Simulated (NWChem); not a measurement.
# Run report: InH₃Br (charge −1), energy and gradient calculation

InH₃Br, charge −1, computed with HF/STO-3G, RHF (NWChem 7.3.0).

The geometry comes from this level: GFN2-xTB.

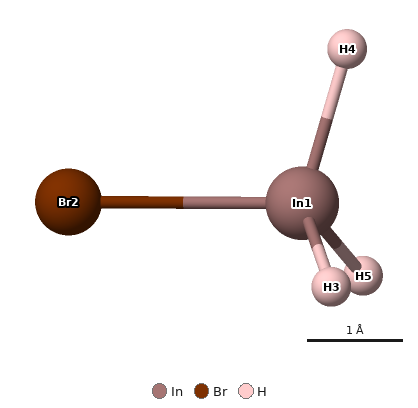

Figure 1. The structure as given in the input (ball-and-stick view, seen on its broad side; atoms are numbered from 1 in the order of the input). Sticks mark near contacts. Bond lengths as drawn: Br–In 2.48 Å and H–In 1.69 to 1.70 Å.

## The input
```
start m1
memory stack 880 mb heap 220 mb global 1100 mb
charge -1
geometry units angstrom noautosym nocenter noautoz
  In   -0.003440    0.003110   -0.210310
  Br    0.011530   -0.020870    2.267730
  H     1.620190    0.006360   -0.694100
  H    -0.822210    1.416160   -0.666940
  H    -0.806080   -1.404750   -0.696370
end
basis "ao basis" spherical bse
  In library STO-3G
  Br library STO-3G
  H library STO-3G
end
scf
  singlet
  rhf
  thresh 1e-08
  maxiter 80
  print low
end
task scf gradient
```

Hardware: 1 thread of Intel Xeon (Granite Rapids), 16 GiB of memory available, shared host.

Run as:
```bash
nwchem m1.nw > m1.out
```

## Output
```
Northwest Computational Chemistry Package (NWChem) 7.3.0
             --------------------------------------------------------

           Job information
           ---------------

    nwchem branch   = 7.3.0
    use scalapack   = T
    input           = m1.nw
    prefix          = m1.
    data base       = ./m1.db
    status          = startup
    nproc           =        1

           Memory information
           ------------------

    heap     =     28835840 doubles =      220.0 Mbytes
    stack    =    115343357 doubles =      880.0 Mbytes
    global   =    144179200 doubles =     1100.0 Mbytes (distinct from heap & stack)
    total    =    288358397 doubles =     2200.0 Mbytes
    verify   = yes
    hardfail = no

           Directory information
           ---------------------

  0 permanent = .
  0 scratch   = .

                                NWChem Input Module
                                -------------------

 Scaling coordinates for geometry "geometry" by  1.889725989
 (inverse scale =  0.529177249)

                             Geometry "geometry" -> ""
                             -------------------------

 Output coordinates in angstroms (scale by  1.889725989 to convert to a.u.)

  No.       Tag          Charge          X              Y              Z
 ---- ---------------- ---------- -------------- -------------- --------------
    1 In                  49.0000    -0.00344000     0.00311000    -0.21031000
    2 Br                  35.0000     0.01153000    -0.02087000     2.26773000
    3 H                    1.0000     1.62019000     0.00636000    -0.69410000
    4 H                    1.0000    -0.82221000     1.41616000    -0.66694000
    5 H                    1.0000    -0.80608000    -1.40475000    -0.69637000

      Atomic Mass
      -----------

      In               114.904100
      Br                79.916500
      H                  1.007825

 Effective nuclear repulsion energy (a.u.)     429.1741877586

            Nuclear Dipole moment (a.u.)
            ----------------------------
        X                 Y               Z
 ---------------- ---------------- ----------------
     0.4287599295    -1.0587945741   126.6266645565

            XYZ format geometry
            -------------------
     5
 geometry
 In                   -0.00344000     0.00311000    -0.21031000
 Br                    0.01153000    -0.02087000     2.26773000
 H                     1.62019000     0.00636000    -0.69410000
 H                    -0.82221000     1.41616000    -0.66694000
 H                    -0.80608000    -1.40475000    -0.69637000

 ==============================================================================
                                internuclear distances
 ------------------------------------------------------------------------------
       center one      |      center two      | atomic units |  angstroms
 ------------------------------------------------------------------------------
    2 Br               |   1 In               |     4.68312  |     2.47820
    3 H                |   1 In               |     3.20153  |     1.69418
    4 H                |   1 In               |     3.20452  |     1.69576
    5 H                |   1 In               |     3.19724  |     1.69191
 ------------------------------------------------------------------------------
                         number of included internuclear distances:          4
 ==============================================================================

 ==============================================================================
                                 internuclear angles
 ------------------------------------------------------------------------------
        center 1       |       center 2       |       center 3       |  degrees
 ------------------------------------------------------------------------------
    2 Br               |   1 In               |   3 H                |   106.25
    2 Br               |   1 In               |   4 H                |   106.27
    2 Br               |   1 In               |   5 H                |   106.38
    3 H                |   1 In               |   4 H                |   112.60
    3 H                |   1 In               |   5 H                |   111.98
    4 H                |   1 In               |   5 H                |   112.77
 ------------------------------------------------------------------------------
                            number of included internuclear angles:          6
 ==============================================================================

                      Basis "ao basis" -> "" (spherical)
                      -----
  [basis functions not shown]

 Summary of "ao basis" -> "" (spherical)
 ------------------------------------------------------------------------------
       Tag                 Description            Shells   Functions and Types
 ---------------- ------------------------------  ------  ---------------------
 In                          STO-3G                 11       27   5s4p2d
 Br                          STO-3G                  8       18   4s3p1d
 H                           STO-3G                  1        1   1s

                                 NWChem SCF Module
                                 -----------------

  ao basis        = "ao basis"
  functions       =    48
  atoms           =     5
  closed shells   =    44
  open shells     =     0
  charge          =  -1.00
  wavefunction    = RHF
  input vectors   = atomic
  output vectors  = ./m1.movecs
  use symmetry    = F
  symmetry adapt  = F

 Forming initial guess at       0.0s

 Starting SCF solution at       0.2s

       Final RHF  results
       ------------------

         Total SCF energy =  -8229.263198680896
      One-electron energy = -12316.713415928238
      Two-electron energy =   3658.276029488735
 Nuclear repulsion energy =    429.174187758606

        Time for solution =      2.5s

                              NWChem Gradients Module
                              -----------------------

                         RHF ENERGY GRADIENTS

    atom               coordinates                        gradient
                 x          y          z           x          y          z
   1 In     -0.006501   0.005877  -0.397428   -0.000309  -0.000482   0.028267
   2 Br      0.021789  -0.039439   4.285388   -0.000003   0.000105  -0.011405
   3 H       3.061715   0.012019  -1.311659    0.017651  -0.000312  -0.005704
   4 H      -1.553752   2.676154  -1.260334   -0.009139   0.015917  -0.005466
   5 H      -1.523270  -2.654593  -1.315948   -0.008199  -0.015228  -0.005692

 Task  times  cpu:        4.4s     wall:        4.4s
 Total times  cpu:        4.4s     wall:        4.4s
```

## Results in brief

| quantity | value |
| --- | --- |
| outcome | converged |
| total energy | −8229.263199 hartree |
| basis functions | 48 |
| largest force | 1.454 eV/Å |
| wall time | 5.1 s |
| peak memory | 0.096 GiB |
